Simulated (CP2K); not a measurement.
# PM3 run of CHF2 (difluoromethyl radical)

Aim: the vertical electron affinity of CHF2 (difluoromethyl radical) at PM3, from 2 runs. 

The results are computed with CP2K 2026.2.

3 further runs of the same task are left out: 3 set aside as unsound or not needed.

## Step 1: Starting point

CHF2 has 4 atoms, charge 0, and is taken as a doublet. As SMILES, `F[CH]F`. Geometry: relaxed at PBE0-D4/def2-TZVP.

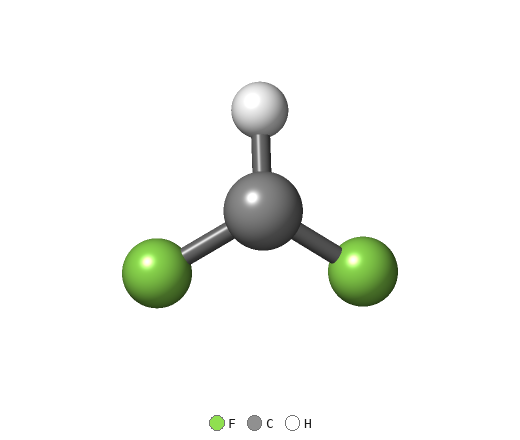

Viewed from a chosen angle; fluorine green, carbon grey, hydrogen white.

## Step 2: Energy and gradient at PM3

Input file molecule.inp:

```
&GLOBAL
   PROJECT molecule
   RUN_TYPE ENERGY_FORCE
   PRINT_LEVEL MEDIUM
&END GLOBAL

&FORCE_EVAL
   METHOD QS
   &DFT
      CHARGE 0
      MULTIPLICITY 2
      UKS T
      &QS
         METHOD PM3
         EPS_DEFAULT 1.0E-10
         &SE
            &COULOMB
               CUTOFF [angstrom] 50
               RC_RANGE [angstrom] 0
            &END COULOMB
            &EXCHANGE
               CUTOFF [angstrom] 50
               RC_RANGE [angstrom] 0
            &END EXCHANGE
         &END SE
      &END QS
      &POISSON
         PERIODIC NONE
         POISSON_SOLVER ANALYTIC
      &END POISSON
      &SCF
         SCF_GUESS ATOMIC
         EPS_SCF 1.0E-07
         MAX_SCF 150
         ADDED_MOS 4
         &DIAGONALIZATION
            ALGORITHM STANDARD
         &END DIAGONALIZATION
         &MIXING
            METHOD DIRECT_P_MIXING
            ALPHA 0.4
         &END MIXING
      &END SCF
      &PRINT
         &MOMENTS
            PERIODIC F
            REFERENCE COM
            MAX_MOMENT 1
         &END MOMENTS
         &MO ON
            ENERGIES T
            OCCUPATION_NUMBERS T
            NDIGITS 6
            &EACH
               QS_SCF 0
            &END EACH
            ADD_LAST NUMERIC
         &END MO
         &HIRSHFELD OFF
         &END HIRSHFELD
      &END PRINT
   &END DFT
   &SUBSYS
      &CELL
         ABC [angstrom] 13.9 14 12.4
         PERIODIC NONE
      &END CELL
      &COORD
         F     -1.208200     0.264600    -0.141700
         C      0.038600     0.063400     0.244400
         F      0.433100    -1.166800    -0.029600
         H      0.736500     0.838700    -0.073100
      &END COORD
      &TOPOLOGY
         &CENTER_COORDINATES
         &END CENTER_COORDINATES
      &END TOPOLOGY
   &END SUBSYS
   &PRINT
      &FORCES ON
      &END FORCES
   &END PRINT
&END FORCE_EVAL
```

On the command line:

```bash
$ OMP_NUM_THREADS=1 cp2k.psmp -i molecule.inp -o molecule.out
```

The log of the run:

```text
CP2K| version string:                                       CP2K version 2026.2
[...]
 GLOBAL| Method name                                                        CP2K
[...]
 GLOBAL| Run type                                                   ENERGY_FORCE
[...]
 *** WARNING in qs_environment.F:2210 :: More added MOs requested than     ***
 *** available. The full set of unoccupied MOs will be used. Use           ***
 *** 'ADDED_MOS -1' to always use all available MOs and to get rid of this ***
[...]
                             - Atoms:                                          4
[...]
                             - Spherical basis functions:                     13
[...]
 Number of electrons:                                                         10
[...]
     1 P_Mix/Diag. 0.40E+00    0.0     0.40350569       -34.5433768879 -3.45E+01
[...]
    24 DIIS/Diag.  0.34E-07    0.0     0.00000005       -37.2595026364 -7.82E-14
  *** SCF run converged in    24 steps ***
  Core-core repulsion energy [eV]:                            849.85862395418928
  Core Hamiltonian energy [eV]:                             -1732.84030660104054
  Two-electron integral energy [eV]:                         -261.80189179061159
  Electronic energy [eV]:                                   -1863.74125249634631
  Total energy [eV]:                                        -1013.88262854215691
  Atomic reference energy [eV]:                              1010.64571929477279
  Heat of formation [kcal/mol]:                               -74.64490644091862
[...]
 SE_DIPOLE| Moment [Debye]         -0.89153883      -1.00334471       0.24257623
 SE_DIPOLE| Derivative [a.u.]       0.00000000       0.00000000       0.00000000
 ENERGY| Total FORCE_EVAL ( QS ) energy [hartree]            -37.259502636352437
 FORCES| Atomic forces [hartree/bohr]
 FORCES|   Atom     x               y               z               |f|
 FORCES|      1  1.76463905E-03 -8.48469435E-03  6.15879201E-03   1.06317782E-02
 FORCES|      2  5.12770064E-03  4.20354136E-03 -2.11100053E-02   2.21268027E-02
 FORCES|      3 -9.10132770E-03  9.96722165E-04  5.42048296E-03   1.06399839E-02
 FORCES|      4  2.20898801E-03  3.28443083E-03  9.53073034E-03   1.03199775E-02
 FORCES| Sum    -6.10622664E-16 -1.66533454E-16 -1.66533454E-16
 FORCES| Total atomic force                                       6.54466821E-16
[...]
```

Wall time 0.92 s (1 thread of Intel Xeon 6975P-C (Granite Rapids), shared host); peak memory 0.18 GiB.

## Step 3: The singlet anion, same level

Input file run.inp:

```
&GLOBAL
   PROJECT_NAME run
   RUN_TYPE ENERGY_FORCE
   PRINT_LEVEL MEDIUM
&END GLOBAL
&FORCE_EVAL
   METHOD QS
   &DFT
      CHARGE -1
      &QS
         METHOD PM3
         EPS_DEFAULT 1.0E-10
         &SE
            &COULOMB
               CUTOFF [angstrom] 50
               RC_RANGE [angstrom] 0
            &END COULOMB
            &EXCHANGE
               CUTOFF [angstrom] 50
               RC_RANGE [angstrom] 0
            &END EXCHANGE
         &END SE
      &END QS
      &POISSON
         PERIODIC NONE
         POISSON_SOLVER ANALYTIC
      &END POISSON
      &SCF
         SCF_GUESS ATOMIC
         EPS_SCF 1.0E-07
         MAX_SCF 100
         ADDED_MOS 8
         &DIAGONALIZATION
            ALGORITHM STANDARD
         &END DIAGONALIZATION
         &MIXING
            METHOD DIRECT_P_MIXING
            ALPHA 0.4
         &END MIXING
      &END SCF
      &PRINT
         &MOMENTS
            PERIODIC F
            REFERENCE COM
            MAX_MOMENT 1
         &END MOMENTS
         &MO ON
            ENERGIES T
            OCCUPATION_NUMBERS T
            NDIGITS 6
            &EACH
               QS_SCF 0
            &END EACH
            ADD_LAST NUMERIC
         &END MO
         &HIRSHFELD OFF
         &END HIRSHFELD
      &END PRINT
   &END DFT
   &SUBSYS
      &CELL
         ABC 13.9 14 12.4
         PERIODIC NONE
      &END CELL
      &COORD
         F     -1.208200     0.264600    -0.141700
         C      0.038600     0.063400     0.244400
         F      0.433100    -1.166800    -0.029600
         H      0.736500     0.838700    -0.073100
      &END COORD
      &TOPOLOGY
         &CENTER_COORDINATES
         &END CENTER_COORDINATES
      &END TOPOLOGY
   &END SUBSYS
   &PRINT
      &FORCES ON
      &END FORCES
   &END PRINT
&END FORCE_EVAL
```

On the command line:

```bash
$ OMP_NUM_THREADS=1 cp2k.psmp -i run.inp > run.out 2>&1
```

The log of the run:

```text
CP2K| version string:                                       CP2K version 2026.2
[...]
 GLOBAL| Method name                                                        CP2K
[...]
 GLOBAL| Run type                                                   ENERGY_FORCE
[...]
 *** WARNING in qs_environment.F:2210 :: More added MOs requested than     ***
 *** available. The full set of unoccupied MOs will be used. Use           ***
 *** 'ADDED_MOS -1' to always use all available MOs and to get rid of this ***
[...]
                             - Atoms:                                          4
[...]
                             - Spherical basis functions:                     13
[...]
 Number of electrons:                                                         20
[...]
     1 P_Mix/Diag. 0.40E+00    0.0     0.58554065       -34.8769286265 -3.49E+01
[...]
    20 DIIS/Diag.  0.35E-07    0.0     0.00000004       -37.2704691442 -5.68E-14
  *** SCF run converged in    20 steps ***
  Core-core repulsion energy [eV]:                            849.85862395418928
  Core Hamiltonian energy [eV]:                             -1778.86150997187042
  Two-electron integral energy [eV]:                         -170.35631275769234
  Electronic energy [eV]:                                   -1864.03966635071652
  Total energy [eV]:                                        -1014.18104239652735
  Atomic reference energy [eV]:                              1010.64571929477279
  Heat of formation [kcal/mol]:                               -81.52649394855715
[...]
 SE_DIPOLE| Moment [Debye]          0.33691082       0.57272796       2.38086067
 SE_DIPOLE| Derivative [a.u.]       0.00000000       0.00000000       0.00000000
 ENERGY| Total FORCE_EVAL ( QS ) energy [hartree]            -37.270469144191331
 FORCES| Atomic forces [hartree/bohr]
 FORCES|   Atom     x               y               z               |f|
 FORCES|      1 -3.30297299E-02 -2.93523409E-03 -2.61672795E-02   4.22410366E-02
 FORCES|      2  2.94745809E-02  3.89670199E-02  6.63289720E-02   8.23815033E-02
 FORCES|      3  3.51054829E-03 -3.47964948E-02 -2.36659130E-02   4.22278988E-02
 FORCES|      4  4.46007196E-05 -1.23529106E-03 -1.64957794E-02   1.65420275E-02
 FORCES| Sum     4.44089210E-16  3.33066907E-16 -2.77555756E-17
 FORCES| Total atomic force                                       5.55804969E-16
[...]
```

It took 0.99 s on 1 thread of Intel Xeon 6975P-C (Granite Rapids), shared host; peak memory 0.18 GiB.

## Step 4: Outcome

Level: PM3.

| quantity | value |
| --- | --- |
| doublet CHF2: total energy | -37.25950 Eh |
| doublet CHF2: dipole moment | 1.36 D |
| doublet CHF2: HOMO energy (highest over α and β) | -10.64 eV |
| doublet CHF2: LUMO energy (lowest over α and β) | -0.24 eV |
| doublet CHF2: heat of formation at this unrelaxed shape | -74.6 kcal/mol |
| doublet CHF2: largest force on an atom | 1.138 eV/Å |
| singlet anion: total energy | -37.27047 Eh |
| singlet anion: HOMO energy | -0.35 eV |
| singlet anion: LUMO energy | 10.08 eV |
| singlet anion: HOMO–LUMO gap | 10.44 eV |
| singlet anion: heat of formation at this unrelaxed shape | -81.5 kcal/mol |
| singlet anion: largest force on an atom | 4.236 eV/Å |
| vertical electron affinity (to the singlet anion) | 0.298 eV |

What this shows: At fixed nuclei the extra electron is bound by 0.30 eV (28.8 kJ/mol). The largest force (doublet CHF2) is 1.14 eV/Å: the shape isn't a stationary point for this species at this level. A minimal valence basis can't be trusted even for the sign of an electron affinity.
